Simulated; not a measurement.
# Run report: RbCmO2, geometry relaxation (part 1 of 2)

RbCmO2 (C2/m, 8 atoms in the cell), computed with DFT PBE, scalar-relativistic, plane waves, PAW.

The structure was built on a prototype by a generator; it need not be a known phase. The run did not end well. It belongs to a series of runs on one base structure; here: volume × 1.040.

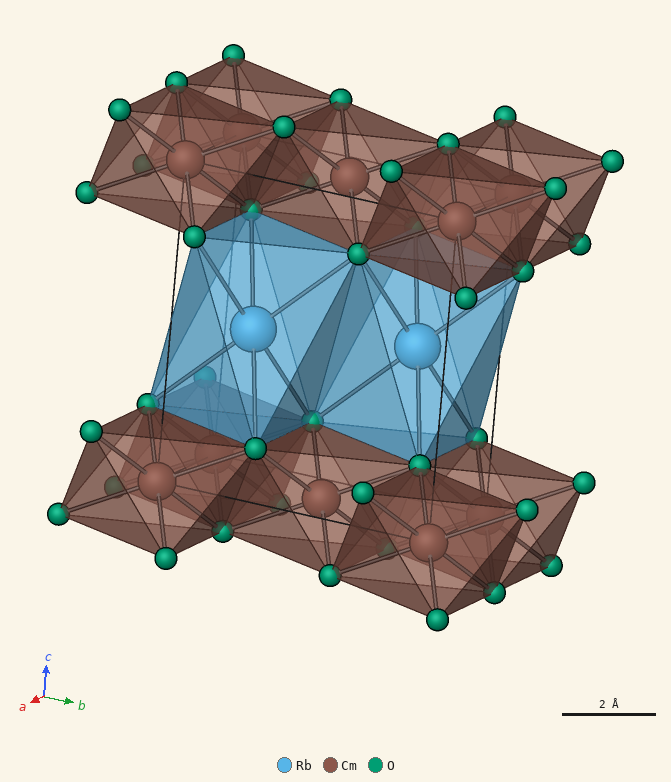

The input geometry (polyhedral view of the reduced cell, seen slightly off an axis; polyhedra are completed across the faces of the cell).

The input:
```yaml
crystal:
  lattice:
    - [1.8347205839, 1.0578887163, 6.7072751396]
    - [-1.8347205839, 1.0578887163, 6.7072751396]
    - [0.0, -4.2264615792, 13.4137392636]
  atoms:
    - { symbol: Rb, position: [0.499999881, 0.499999881, 0.2500000884] }
    - { symbol: Cm, position: [0.0, 1.0, 0.0], spin: 6.97 }
    - { symbol: O, position: [0.2732774754, 0.2732774754, 0.1374169704] }
    - { symbol: O, position: [0.7267224624, 0.7267224624, 0.3625830792] }
    - { symbol: Rb, position: [0.500000119, 0.500000119, 0.7499999116] }
    - { symbol: Cm, position: [0.0, 1.0, 0.5], spin: -6.97 }
    - { symbol: O, position: [0.2732775376, 0.2732775376, 0.6374169208] }
    - { symbol: O, position: [0.7267225246, 0.7267225246, 0.8625830296] }
basis:
  ecutwfc: 420
  ecutrho_ratio: 4
kpoints:
  mp_grid: { grid: [8, 8, 4] }
hamiltonian:
  xc: pbe
scf:
  occupations: { method: gaussian, width: 0.05 }
output:
  forces: true
  stress: true
  eigenvalues: true
  populations: true
  write_density: true
  write_potential: true
  elf: true
  volumetric_format: npy
magnetization:
  spin_polarized: true
relax:
  f_tol: 0.01
  max_steps: 40
  cell: { stress_tol: 0.1, fix: [volume] }
```

Run as:
```bash
dft run input.yaml --threads 2 --pin off --max-ram 3072MiB --backend cpu --events-out ev --progress --plain --runs-dir out
```

Log:
```
Cm: projections on atomic orbitals take those of the free atom [Xe 4f14 5d10] 5f7 6s2 6p6 6d1 7s2, of charge +0.00 (hamiltonian.pseudopotentials.projection_atoms); the dataset's partial waves leave at most 1.5e-4 of an orbital's norm unspanned inside its sphere
Engine: dft, x86_64-unknown-linux-gnu
Pseudopotentials: kind: paw
Pseudopotential: Rb, paw, valence charge 9, recommended cutoff 420 eV (normal), Rb.paw
Pseudopotential: Cm, paw, valence charge 18, recommended cutoff 420 eV (normal), Cm.paw
Pseudopotential: O, paw, valence charge 6, recommended cutoff 420 eV (normal), O.paw
Functional definition: PBE
  parameter kappa = 0.804
  parameter beta = 0.06672455060314922
  exchange = pbe_x(kappa = kappa, mu = beta*pi^2/3)
  correlation = pbe_c(beta = beta)
Crystal: 8 atoms, lattice volume = 156.092 Å³
Basis set: ecut = 420 eV, 3061 PW (Γ), exchange–correlation on 96×96×192 points (8 copies of the dense FFT grid, shifted against one another)
Bands: 56, of which v1, the nominal top of the filled ones, is band 39 counted from 1 (38 counted from 0)
Symmetry: 4 space group operations
Space group: C2/m (ITA 12), of the structure as read, at distance tolerance 5.4e-5 Å
Magnetic group: BNS 12.63 (UNI 70), of the structure as read, at distance tolerance 5.4e-5 Å
k-points: 78 of 256
Non-local potential: Rb, projectors of the file, l = 0: 3, l = 1: 2, l = 2: 2
Non-local potential: Cm, projectors of the file, l = 0: 3, l = 1: 2, l = 2: 2, l = 3: 3
Non-local potential: O, projectors of the file, l = 0: 2, l = 1: 2, l = 2: 1
PAW form: soft (Blöchl's): semilocal exchange-correlation on the pseudo side does not see the compensation charge
PAW one-centre angular grid: Rb, 110 points (default); XC on 64 Gauss nodes
PAW one-centre angular grid: Cm, 590 points (default); XC on 64 Gauss nodes
PAW one-centre angular grid: O, 110 points (default); XC on 64 Gauss nodes
Initial density: superposition of atomic densities (chi_scale 0.1, normalization cell, long waves kept (reshape's long-wave potential 0.14 eV rms))
Starting moments: Σ|m| = 13.94 μB on 2 of 8 sites
Starting magnetic order: antiferromagnet; a translation exchanges its spin sublattices: spin-degenerate at every k-point
Initial wavefunctions: pseudopotential atomic-orbital guess
Functional: x = pbe(κ = 0.804, μ = 0.2195149727645171), c = pbe(β = 0.06672455060314922)
WARN: the translation (0, 0, 0.5) carries every atom to within crystal.symmetry.tolerance of an atom of its element with the starting moment reversed, but both spin channels are solved: site 0 translated lies 3.80e-7 (fractional; 1.50e-6 Å) from site 4 (counted from 0 in this solve's list of atoms, which can differ from the deck's where the deck declares a space group, asks for a supercell or sets defects), and one channel is solved only where every such distance is under 5.68e-14 (fractional). A two-channel solve makes about twice the Hamiltonian applications of a one-channel solve. Where the deck types every atom, coordinates typed digit for digit as the partner's plus the translation, between 0 and 1 (0.2553 and 0.7553), lie under that distance; relaxed ones, or ones converted from Cartesian, may not. crystal.symmetry.spin_inversion_symmetry: false solves both channels without this notice (see the input reference for what else it changes)
SCF iter   1: F=—  HF=-41204.744880 eV  |F-HF|=—  |Δ(HF+E_count)|=         —  Δρ=4.76e-2 (↑4.76e-2 ↓4.76e-2)  dr2=1.32e1  dr2_m=7.91e-2  M=0.000 μB ∫|m|=13.734 μB  β_m=0.30  ethr=3.10e-3  ⟨swp⟩=6.2  Hψ=37951  notcnv=0  defer=97
Mixer restart at iter 1: flushing history
preconditioner: auto → Resta (q_TF=auto, 2.430 Å⁻¹)  ε∞=5.3  [insulator: Δε(μ)=1.195 eV  Ē_g=12.021 eV  σ=0.050 eV  W_gap=1.00  n_scr=40 (ndim 8)  ℏωp=24.9 eV  f_vac=0.000  D(μ)=0.00/eV (n_scr^D=0)  ε∞_Penn≈5.3]
spin=Collinear: Resta preconditioning applied to the charge; magnetization (m = ρ↑ − ρ↓) channel mixes plain (no charge-response kernel on spin).
SCF iter   2: F=—  HF=-41202.818582 eV  |F-HF|=—  |Δ(HF+E_count)|=    1.93e0  Δρ=1.59e-2 (↑1.59e-2 ↓1.59e-2)  dr2=1.73e0  dr2_m=2.84e-2  M=0.000 μB ∫|m|=13.749 μB  β_m=0.35  ethr=3.10e-3  ⟨swp⟩=2.1  Hψ=16130  notcnv=0  defer=1436
SCF iter   3: F=—  HF=-41202.689466 eV  |F-HF|=—  |Δ(HF+E_count)|=   1.29e-1  Δρ=8.29e-3 (↑8.29e-3 ↓8.29e-3)  dr2=5.35e-1  dr2_m=4.39e-3  M=0.000 μB ∫|m|=13.755 μB  β_m=0.61  ethr=2.21e-3  ⟨swp⟩=3.2  Hψ=17264  notcnv=0  defer=1368
SCF iter   4: F=—  HF=-41202.694783 eV  |F-HF|=—  |Δ(HF+E_count)|=   5.32e-3  Δρ=2.42e-3 (↑2.42e-3 ↓2.42e-3)  dr2=4.37e-2  dr2_m=1.40e-4  M=0.000 μB ∫|m|=13.763 μB  β_m=0.71  ethr=6.86e-4  ⟨swp⟩=2.3  Hψ=14100  notcnv=0  defer=1368
SCF iter   5: F=—  HF=-41202.717445 eV  |F-HF|=—  |Δ(HF+E_count)|=   2.27e-2  Δρ=9.89e-4 (↑9.89e-4 ↓9.89e-4)  dr2=6.26e-3  dr2_m=3.14e-5  M=0.000 μB ∫|m|=13.774 μB  β_m=0.83  ethr=5.60e-5  ⟨swp⟩=2.4  Hψ=16135  notcnv=0  defer=1342
SCF iter   6: F=—  HF=-41202.722517 eV  |F-HF|=—  |Δ(HF+E_count)|=   5.07e-3  Δρ=2.98e-4 (↑2.97e-4 ↓2.98e-4)  dr2=2.19e-4  dr2_m=6.68e-5  M=0.000 μB ∫|m|=13.783 μB  β_m=0.92  ethr=8.03e-6  ⟨swp⟩=2.0  Hψ=14967  notcnv=0  defer=1342
SCF iter   7: F=—  HF=-41202.722835 eV  |F-HF|=—  |Δ(HF+E_count)|=   3.17e-4  Δρ=5.73e-5 (↑5.73e-5 ↓5.69e-5)  dr2=2.36e-5  dr2_m=5.89e-7  M=0.000 μB ∫|m|=13.782 μB  β_m=0.96  ethr=2.81e-7  ⟨swp⟩=2.0  Hψ=13800  notcnv=0  defer=1342
SCF iter   8: F=—  HF=-41202.722877 eV  |F-HF|=—  |Δ(HF+E_count)|=   4.27e-5  Δρ=2.94e-5 (↑2.94e-5 ↓2.81e-5)  dr2=5.20e-6  dr2_m=1.04e-8  M=0.000 μB ∫|m|=13.781 μB  β_m=0.98  ethr=3.02e-8  ⟨swp⟩=2.0  Hψ=13958  notcnv=0  defer=1342
SCF iter   9: F=—  HF=-41202.722881 eV  |F-HF|=—  |Δ(HF+E_count)|=   3.69e-6  Δρ=3.97e-5 (↑3.87e-5 ↓3.97e-5)  dr2=8.41e-6  dr2_m=2.90e-9  M=0.000 μB ∫|m|=13.781 μB  β_m=0.98  ethr=6.67e-9  ⟨swp⟩=2.1  Hψ=13671  notcnv=0  defer=1342
SCF iter  10: F=—  HF=-41202.722880 eV  |F-HF|=—  |Δ(HF+E_count)|=   1.43e-6  Δρ=3.85e-6 (↑3.85e-6 ↓3.54e-6)  dr2=8.34e-8  dr2_m=6.96e-10  M=0.000 μB ∫|m|=13.781 μB  β_m=0.99  ethr=6.67e-9  ⟨swp⟩=2.0  Hψ=13260  notcnv=0  defer=1342
SCF iter  11: F=-41202.722880 eV  HF=-41202.722880 eV  |F-HF|=9.40e-9  |Δ(HF+E_count)|=   4.03e-8  Δρ=1.46e-6 (↑1.44e-6 ↓1.46e-6)  dr2=1.48e-8  dr2_m=7.58e-11  M=0.000 μB ∫|m|=13.781 μB  ethr=1.07e-10  ⟨swp⟩=13.7  Hψ=69032  notcnv=0
SCF 1 converged in 11 iterations: F = -41202.722880 eV  dr2 = 1.48e-8
  greatest PAW one-centre occupation: 0.994 electrons in one spin orbital (limit 2), on the Cm atom at site 1 (counted from 0), in its partial waves of l = 0
relax step   1: F+E_penalty+E_count = -41202.72287962 eV  Δ(F+E_penalty+E_count) = +0.000e0 eV  max|allowed force component| = 1.159e-1 eV/Å  Δτ_max = 0.0000 Å  P = -2.726 GPa  Ω = 156.092 Å³  fix = [volume]  reactions: volume -2.726 GPa  (11 SCF iters, dr2 threshold 1.00e-7 eV, accepted)
Basis set: ecut = 420 eV, 3063 PW (Γ), exchange–correlation on 96×96×192 points (8 copies of the dense FFT grid, shifted against one another)
Initial density: handed on by an earlier stage of this run
Starting moments: Σ|m| = 13.94 μB on 2 of 8 sites; this step starts from the density that it was given
Initial wavefunctions: those handed on with the density
the translation (0, 0, 0.5) carries every atom to within crystal.symmetry.tolerance of an atom of its element with the starting moment reversed, but both spin channels are solved: site 0 translated lies 5.37e-7 (fractional; 1.95e-6 Å) from site 4 (counted from 0 in this solve's list of atoms, which can differ from the deck's where the deck declares a space group, asks for a supercell or sets defects), and one channel is solved only where every such distance is under 5.68e-14 (fractional). A two-channel solve makes about twice the Hamiltonian applications of a one-channel solve. Where the deck types every atom, coordinates typed digit for digit as the partner's plus the translation, between 0 and 1 (0.2553 and 0.7553), lie under that distance; relaxed ones, or ones converted from Cartesian, may not. crystal.symmetry.spin_inversion_symmetry: false solves both channels without this notice (see the input reference for what else it changes)
iter 1 solved again at ethr=5.90e-6 eV; its pass at ethr=3.10e-3 eV (dr2=4.60e-3 eV) is discarded
SCF iter   1: F=—  HF=-41202.718809 eV  |F-HF|=—  |Δ(HF+E_count)|=         —  Δρ=1.34e-3 (↑1.34e-3 ↓1.34e-3)  dr2=4.73e-3  dr2_m=1.45e-4  M=0.000 μB ∫|m|=13.770 μB  β_m=0.65  ethr=5.90e-6  ⟨swp⟩=2.3  Hψ=34458  notcnv=0
preconditioner: auto → Resta (q_TF=auto, 2.430 Å⁻¹)  ε∞=5.1  [insulator: Δε(μ)=1.559 eV  Ē_g=12.216 eV  σ=0.050 eV  W_gap=1.00  n_scr=40 (ndim 8)  ℏωp=24.9 eV  f_vac=0.037  D(μ)=0.00/eV (n_scr^D=0)  ε∞_Penn≈5.1]
spin=Collinear: Resta preconditioning applied to the charge; magnetization (m = ρ↑ − ρ↓) channel mixes plain (no charge-response kernel on spin).
SCF iter   2: F=—  HF=-41202.717691 eV  |F-HF|=—  |Δ(HF+E_count)|=   1.12e-3  Δρ=4.82e-4 (↑4.82e-4 ↓4.82e-4)  dr2=6.96e-4  dr2_m=3.53e-5  M=0.000 μB ∫|m|=13.768 μB  β_m=0.59  ethr=5.90e-6  ⟨swp⟩=2.2  Hψ=11908  notcnv=0
SCF iter   3: F=—  HF=-41202.717681 eV  |F-HF|=—  |Δ(HF+E_count)|=   1.06e-5  Δρ=2.06e-4 (↑2.06e-4 ↓2.06e-4)  dr2=2.13e-4  dr2_m=3.55e-6  M=0.000 μB ∫|m|=13.768 μB  β_m=0.55  ethr=8.92e-7  ⟨swp⟩=2.0  Hψ=13258  notcnv=0
SCF iter   4: F=—  HF=-41202.717652 eV  |F-HF|=—  |Δ(HF+E_count)|=   2.90e-5  Δρ=7.63e-5 (↑7.63e-5 ↓7.63e-5)  dr2=4.05e-5  dr2_m=7.67e-7  M=0.000 μB ∫|m|=13.767 μB  β_m=0.77  ethr=2.73e-7  ⟨swp⟩=2.0  Hψ=11160  notcnv=0
SCF iter   5: F=—  HF=-41202.717644 eV  |F-HF|=—  |Δ(HF+E_count)|=   7.75e-6  Δρ=1.40e-5 (↑1.40e-5 ↓1.40e-5)  dr2=1.84e-6  dr2_m=2.23e-8  M=0.000 μB ∫|m|=13.767 μB  β_m=0.79  ethr=5.19e-8  ⟨swp⟩=2.0  Hψ=11698  notcnv=0
iter 6 did not close the SCF: its close was put off until two iterations running show no level that it waits for move by more than its bar (scf_convergence_deferred on its scf_iter line)
SCF iter   6: F=-41202.717644 eV  HF=-41202.717644 eV  |F-HF|=2.30e-8  |Δ(HF+E_count)|=   5.51e-8  Δρ=7.51e-6 (↑7.51e-6 ↓7.51e-6)  dr2=2.50e-7  dr2_m=3.80e-8  M=0.000 μB ∫|m|=13.767 μB  β_m=0.85  ethr=1.03e-9  ⟨swp⟩=9.5  Hψ=65184  notcnv=0
iter 7 did not close the SCF: its close was put off until two iterations running show no level that it waits for move by more than its bar (scf_convergence_deferred on its scf_iter line)
SCF iter   7: F=-41202.717644 eV  HF=-41202.717644 eV  |F-HF|=1.19e-8  |Δ(HF+E_count)|=   4.45e-8  Δρ=2.32e-6 (↑2.31e-6 ↓2.32e-6)  dr2=3.90e-8  dr2_m=1.02e-9  M=0.000 μB ∫|m|=13.767 μB  β_m=0.93  ethr=3.20e-10  ⟨swp⟩=7.0  Hψ=53951  notcnv=0
SCF iter   8: F=-41202.717644 eV  HF=-41202.717644 eV  |F-HF|=1.10e-9  |Δ(HF+E_count)|=   5.55e-9  Δρ=7.08e-7 (↑7.08e-7 ↓7.07e-7)  dr2=3.34e-9  dr2_m=1.47e-11  M=0.000 μB ∫|m|=13.767 μB  ethr=5.00e-11  ⟨swp⟩=6.0  Hψ=47696  notcnv=0
SCF 2 converged in 8 iterations: F = -41202.717644 eV  dr2 = 3.34e-9
relax step   2: F+E_penalty+E_count = -41202.71764424 eV  Δ(F+E_penalty+E_count) = +5.235e-3 eV  max|allowed force component| = 2.002e-1 eV/Å  Δτ_max = 0.0322 Å  P = -1.937 GPa  Ω = 156.092 Å³  energy of the carried Pulay correction = +2.367e-16 eV  fix = [volume]  (8 SCF iters, dr2 threshold 8.00e-7 eV, rejected (line search))
Basis set: ecut = 420 eV, 3059 PW (Γ), exchange–correlation on 96×96×192 points (8 copies of the dense FFT grid, shifted against one another)
the translation (0, 0, 0.5) carries every atom to within crystal.symmetry.tolerance of an atom of its element with the starting moment reversed, but both spin channels are solved: site 4 translated lies 8.03e-8 (fractional; 7.08e-7 Å) from site 0 (counted from 0 in this solve's list of atoms, which can differ from the deck's where the deck declares a space group, asks for a supercell or sets defects), and one channel is solved only where every such distance is under 5.68e-14 (fractional). A two-channel solve makes about twice the Hamiltonian applications of a one-channel solve. Where the deck types every atom, coordinates typed digit for digit as the partner's plus the translation, between 0 and 1 (0.2553 and 0.7553), lie under that distance; relaxed ones, or ones converted from Cartesian, may not. crystal.symmetry.spin_inversion_symmetry: false solves both channels without this notice (see the input reference for what else it changes)
iter 1 solved again at ethr=2.54e-6 eV; its pass at ethr=3.10e-3 eV (dr2=1.98e-3 eV) is discarded
SCF iter   1: F=—  HF=-41202.726272 eV  |F-HF|=—  |Δ(HF+E_count)|=         —  Δρ=8.51e-4 (↑8.51e-4 ↓8.51e-4)  dr2=2.03e-3  dr2_m=2.67e-5  M=0.000 μB ∫|m|=13.773 μB  β_m=0.65  ethr=2.54e-6  ⟨swp⟩=2.6  Hψ=34762  notcnv=0
```

Run time: the PBE fixed-volume relaxation behind this (8 atoms in its input) was stopped at its time limit after 2.2 min of wall time on 2 threads (processor not recorded). The program was a development build.
